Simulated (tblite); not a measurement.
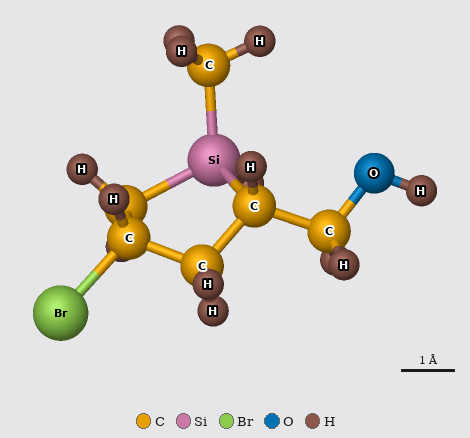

Fig. 1: The structure as given in the input (ball-and-stick view, seen at a tilt). Bond lengths as drawn: Br–C 1.95 Å, C–C 1.52 to 1.55 Å, C–H 1.09 to 1.12 Å, C–O 1.41 Å, C–Si 1.84 to 1.99 Å, H–O 0.97 Å and H–Si 1.47 Å.

## Geometry relaxation of C$_{6}$H$_{13}$BrOSi (part 1 of 2)

C$_{6}$H$_{13}$BrOSi, SMILES C[Si@@H]1C[C@@H](Br)C[C@H]1CO, computed with GFN2-xTB geometry optimisation, gas phase (tblite 0.8.0).

Input file
```
{"job": {"xc": "GFN2-xTB", "basis": "xTB", "kind": "relax"}, "charge": 0, "multiplicity": 1}
C     -1.767600     1.876100     0.331100
Si    -0.836600     0.633400    -0.649400
C     -1.570100    -1.145700    -0.509500
C     -0.667400    -1.869200     0.473500
Br    -0.848600    -3.800900     0.260700
C      0.782000    -1.449300     0.231900
C      0.836100     0.103000     0.281900
C      2.107100     0.673400    -0.335600
O      2.189200     2.050900    -0.031100
H     -1.934300     1.546300     1.367900
H     -2.764100     2.058900    -0.110500
H     -1.249500     2.832300     0.368000
H     -0.584800     0.985200    -2.049700
H     -1.547200    -1.594100    -1.513500
H     -2.620800    -1.103800    -0.166400
H     -0.962400    -1.662000     1.529200
H      1.462000    -1.870300     0.991300
H      1.132800    -1.816700    -0.743300
H      0.717200     0.449000     1.326100
H      2.124700     0.548200    -1.421900
H      2.982400     0.187300     0.087000
H      3.009600     2.387300    -0.424400
```

The first line tells a small driver script what to run in tblite; the rest is the geometry in Å.

Run on 1 CPU thread, shared host.

Command:
```bash
OMP_NUM_THREADS=1 python <driver script> task.json out
```

What the program printed
```
step      E/eV     max force
  0    -798.36830    2.038
  1    -798.48666    0.618
  2    -798.51546    0.358
  3    -798.53071    0.359
  4    -798.54068    0.270
  5    -798.54560    0.160
  6    -798.54930    0.137
  7    -798.55341    0.180
  8    -798.55691    0.173
  9    -798.55904    0.100
 10    -798.56024    0.093
 11    -798.56124    0.072
 12    -798.56239    0.096
 13    -798.56350    0.075
 14    -798.56444    0.086
 15    -798.56531    0.086
 16    -798.56633    0.082
 17    -798.56753    0.087
 18    -798.56872    0.075
 19    -798.56985    0.077
 20    -798.57111    0.076
 21    -798.57268    0.095
 22    -798.57443    0.101
 23    -798.57579    0.071
 24    -798.57654    0.062
 25    -798.57710    0.059
 26    -798.57779    0.064
 27    -798.57859    0.075
 28    -798.57937    0.068
 29    -798.58006    0.064
 30    -798.58073    0.062
 31    -798.58143    0.064
 32    -798.58211    0.060
 33    -798.58274    0.066
 34    -798.58347    0.067
 35    -798.58456    0.088
 36    -798.58601    0.094
 37    -798.58754    0.093
 38    -798.58896    0.091
 39    -798.59039    0.090
 40    -798.59188    0.100
 41    -798.59335    0.078
 42    -798.59419    0.112
 43    -798.59517    0.129
 44    -798.59605    0.086
 45    -798.59779    0.058
 46    -798.59869    0.074
 47    -798.59967    0.064
 48    -798.60020    0.058
 49    -798.60059    0.042
 50    -798.60094    0.035
 51    -798.60094    0.035
 52    -798.60106    0.032
 53    -798.60137    0.035
 54    -798.60149    0.037
 55    -798.60178    0.037
 56    -798.60191    0.036
 57    -798.60203    0.032
 58    -798.60214    0.026
 59    -798.60230    0.027
 60    -798.60247    0.029
 61    -798.60263    0.024
 62    -798.60274    0.024
 63    -798.60282    0.022
 64    -798.60289    0.023
 65    -798.60300    0.029
 66    -798.60313    0.028
 67    -798.60326    0.025
 68    -798.60335    0.020
 69    -798.60340    0.020
 70    -798.60345    0.018
 71    -798.60350    0.017
 72    -798.60356    0.017
 73    -798.60360    0.013
 74    -798.60363    0.012
 75    -798.60365    0.012
 76    -798.60368    0.012
 77    -798.60370    0.011
 78    -798.60373    0.012
 79    -798.60375    0.011
 80    -798.60377    0.009
 81    -798.60379    0.009
 82    -798.60381    0.010
 83    -798.60383    0.008
 84    -798.60385    0.011
 85    -798.60386    0.011
 86    -798.60387    0.008
 87    -798.60389    0.009
 88    -798.60390    0.009
 89    -798.60392    0.007
 90    -798.60393    0.007
 91    -798.60394    0.008
 92    -798.60395    0.009
 93    -798.60396    0.009
 94    -798.60397    0.010
 95    -798.60398    0.009
 96    -798.60399    0.008
 97    -798.60400    0.008
 98    -798.60401    0.007
 99    -798.60402    0.007
100    -798.60402    0.007
101    -798.60403    0.007
102    -798.60404    0.010
103    -798.60406    0.008
104    -798.60407    0.007
105    -798.60408    0.006
106    -798.60409    0.007
107    -798.60410    0.009
108    -798.60411    0.009
109    -798.60412    0.007
110    -798.60413    0.007
111    -798.60414    0.007
112    -798.60414    0.006
113    -798.60415    0.004
```

Trajectory as extended XYZ (Å, eV, eV/Å), 12 frames, from step=0 to step=113
```
22
Properties=species:S:1:pos:R:3:forces:R:3 step=0 energy=-798.36830
C    -1.7676    1.8761    0.3311   -1.2500   0.9330   0.7350
Si   -0.8366    0.6334   -0.6494    1.6010  -1.2580  -0.0920
C    -1.5701   -1.1457   -0.5095   -0.3830   0.6650  -0.0800
C    -0.6674   -1.8692    0.4735    0.0330   0.3580   0.1720
Br   -0.8486   -3.8009    0.2607    0.0130  -0.3130   0.0620
C     0.7820   -1.4493    0.2319    0.3430   0.4450   0.3620
C     0.8361    0.1030    0.2819   -1.2120  -0.1580  -0.6260
C     2.1071    0.6734   -0.3356   -0.1790   0.1940   0.3930
O     2.1892    2.0509   -0.0311    0.1040   0.2510  -0.1700
H    -1.9343    1.5463    1.3679    0.0710   0.1450  -0.3680
H    -2.7641    2.0589   -0.1105    0.4640  -0.0280   0.2480
H    -1.2495    2.8323    0.3680   -0.0470  -0.0960   0.0180
H    -0.5848    0.9852   -2.0497   -0.0340   0.0410  -0.0330
H    -1.5472   -1.5941   -1.5135   -0.0460  -0.1310   0.4730
H    -2.6208   -1.1038   -0.1664    0.4890  -0.3240  -0.2000
H    -0.9624   -1.6620    1.5292    0.1720  -0.0770  -0.6800
H     1.4620   -1.8703    0.9913   -0.2650   0.0040  -0.1540
H     1.1328   -1.8167   -0.7433   -0.2080   0.1920   0.1430
H     0.7172    0.4490    1.3261    0.4430  -0.1990  -0.3860
H     2.1247    0.5482   -1.4219   -0.1310  -0.2320  -0.1140
H     2.9824    0.1873    0.0870    0.3300  -0.4070   0.1230
H     3.0096    2.3873   -0.4244   -0.3080  -0.0040   0.1730
22
Properties=species:S:1:pos:R:3:forces:R:3 step=10 energy=-798.56024
C    -1.7860    1.9047    0.3454    0.0170  -0.0170  -0.0200
Si   -0.7920    0.6302   -0.6414   -0.0140   0.0050   0.0240
C    -1.5641   -1.1240   -0.5169    0.0040   0.0000  -0.0030
C    -0.6583   -1.8514    0.4559   -0.0080   0.0100  -0.0090
Br   -0.8306   -3.8138    0.2747    0.0160  -0.0130   0.0170
C     0.7835   -1.4293    0.2288   -0.0230   0.0000   0.0250
C     0.8158    0.1011    0.2595    0.0240  -0.0200   0.0000
C     2.1046    0.6568   -0.3316   -0.0130  -0.0120   0.0010
O     2.1519    2.0380   -0.0446   -0.0430  -0.0050  -0.0310
H    -1.9447    1.5697    1.3672   -0.0100   0.0280   0.0030
H    -2.7586    2.0721   -0.1047   -0.0030   0.0290  -0.0030
H    -1.2624    2.8538    0.3827   -0.0120   0.0040   0.0040
H    -0.5737    0.9942   -2.0503    0.0060   0.0040   0.0720
H    -1.5442   -1.6275   -1.4834    0.0030   0.0320  -0.0180
H    -2.5952   -1.1422   -0.1688   -0.0140   0.0010  -0.0360
H    -0.9553   -1.6500    1.4873    0.0250   0.0150  -0.0050
H     1.4343   -1.8605    0.9931    0.0520  -0.0340  -0.0690
H     1.1146   -1.7821   -0.7533   -0.0020   0.0090   0.0680
H     0.7896    0.4363    1.3016   -0.0200  -0.0180  -0.0240
H     2.1209    0.4923   -1.4196    0.0460  -0.0340   0.0300
H     2.9729    0.1412    0.1102   -0.0100   0.0350  -0.0220
H     2.9664    2.4099   -0.3986   -0.0230  -0.0190  -0.0050
22
Properties=species:S:1:pos:R:3:forces:R:3 step=20 energy=-798.57111
C    -1.7927    1.9237    0.3548    0.0240  -0.0200  -0.0100
Si   -0.7906    0.6342   -0.6092   -0.0470   0.0370  -0.0320
C    -1.5577   -1.1255   -0.5188    0.0060   0.0040  -0.0290
C    -0.6542   -1.8552    0.4556   -0.0400  -0.0370  -0.0040
Br   -0.8173   -3.8216    0.3035   -0.0410   0.0080  -0.0110
C     0.7893   -1.4448    0.2206   -0.0540   0.0100   0.0090
C     0.8211    0.0820    0.2672    0.0320   0.0220  -0.0030
C     2.1009    0.6423   -0.3315    0.0240   0.0340  -0.0050
O     2.0935    2.0346   -0.1028    0.0170   0.0060  -0.0160
H    -1.9707    1.6065    1.3801    0.0010   0.0320  -0.0380
H    -2.7579    2.0981   -0.1131    0.0580  -0.0110   0.0190
H    -1.2598    2.8692    0.3839   -0.0240  -0.0340   0.0170
H    -0.5551    1.0181   -2.0076   -0.0060   0.0040   0.0120
H    -1.5192   -1.6037   -1.4968    0.0490  -0.0290  -0.0260
H    -2.5989   -1.1579   -0.2017    0.0320  -0.0040   0.0510
H    -0.9496   -1.6375    1.4841    0.0320  -0.0140   0.0120
H     1.4568   -1.8910    0.9636   -0.0340   0.0000  -0.0490
H     1.1050   -1.7851   -0.7709   -0.0090   0.0060   0.0540
H     0.7959    0.4173    1.3080    0.0300  -0.0590   0.0380
H     2.1436    0.4337   -1.4121    0.0000  -0.0270   0.0460
H     2.9802    0.1724    0.1404   -0.0430   0.0540  -0.0060
H     2.9268    2.4097   -0.4041   -0.0070   0.0190  -0.0300
22
Properties=species:S:1:pos:R:3:forces:R:3 step=30 energy=-798.58073
C    -1.7862    1.9371    0.3641    0.0140  -0.0100   0.0030
Si   -0.7830    0.6376   -0.5822   -0.0020   0.0260  -0.0060
C    -1.5448   -1.1274   -0.5254   -0.0050   0.0240  -0.0060
C    -0.6547   -1.8608    0.4558   -0.0310  -0.0460  -0.0010
Br   -0.8592   -3.8247    0.3073    0.0110   0.0170  -0.0050
C     0.7882   -1.4595    0.2109   -0.0180  -0.0040   0.0000
C     0.8278    0.0670    0.2910    0.0150   0.0150  -0.0170
C     2.0945    0.6464   -0.3186    0.0470   0.0010   0.0040
O     2.0373    2.0513   -0.1848   -0.0090  -0.0410   0.0000
H    -1.9882    1.6372    1.3895   -0.0090   0.0000  -0.0390
H    -2.7376    2.1141   -0.1299    0.0400  -0.0020   0.0470
H    -1.2461    2.8782    0.3945   -0.0130  -0.0290   0.0010
H    -0.5442    1.0460   -1.9726    0.0120  -0.0200   0.0000
H    -1.4738   -1.6009   -1.5052   -0.0030   0.0140  -0.0030
H    -2.5899   -1.1757   -0.2255    0.0070   0.0140   0.0140
H    -0.9393   -1.6378    1.4860   -0.0050  -0.0020   0.0010
H     1.4614   -1.9277    0.9329    0.0000   0.0010  -0.0120
H     1.0837   -1.7833   -0.7905    0.0240  -0.0020   0.0050
H     0.8163    0.3617    1.3444   -0.0110   0.0360  -0.0110
H     2.1658    0.3663   -1.3809   -0.0240   0.0030   0.0140
H     2.9822    0.2451    0.1923    0.0160   0.0080   0.0360
H     2.8795    2.4292   -0.4599   -0.0560  -0.0030  -0.0260
22
Properties=species:S:1:pos:R:3:forces:R:3 step=41 energy=-798.59335
C    -1.7520    1.9354    0.3812    0.0110   0.0100  -0.0060
Si   -0.7466    0.6459   -0.5731    0.0320   0.0190   0.0310
C    -1.5330   -1.1039   -0.5299   -0.0180  -0.0090  -0.0110
C    -0.6611   -1.8650    0.4452   -0.0350  -0.0690   0.0080
Br   -0.9082   -3.8220    0.2663    0.0410   0.0140  -0.0100
C     0.7878   -1.4798    0.2137   -0.0040   0.0240  -0.0020
C     0.8412    0.0431    0.3231    0.0080   0.0600  -0.0330
C     2.1016    0.6405   -0.2764    0.0420   0.0400  -0.0190
O     1.9313    2.0429   -0.2631   -0.0270  -0.0060  -0.0470
H    -1.9795    1.6178    1.3961    0.0140  -0.0040  -0.0460
H    -2.6917    2.1294   -0.1275    0.0310   0.0150   0.0360
H    -1.2015    2.8684    0.4391   -0.0240  -0.0040   0.0080
H    -0.4953    1.0351   -1.9666    0.0190   0.0180   0.0210
H    -1.4598   -1.5625   -1.5156   -0.0340  -0.0320  -0.0180
H    -2.5794   -1.1385   -0.2361   -0.0200  -0.0010   0.0040
H    -0.9467   -1.6563    1.4775   -0.0130   0.0200   0.0140
H     1.4588   -1.9752    0.9180   -0.0100   0.0070   0.0340
H     1.0793   -1.7772   -0.7968    0.0200  -0.0300  -0.0030
H     0.8123    0.3425    1.3744   -0.0070  -0.0620   0.0130
H     2.2319    0.2715   -1.3040   -0.0060   0.0500  -0.0270
H     2.9969    0.3555    0.2955   -0.0080  -0.0080   0.0520
H     2.7034    2.4717   -0.6478   -0.0140  -0.0530  -0.0010
```

Run time: the GFN2-xTB geometry optimisation behind this (22 atoms in its input) took 1.2 s on one thread of Arm Neoverse V1. The machine was shared with other jobs, which can slow a run.
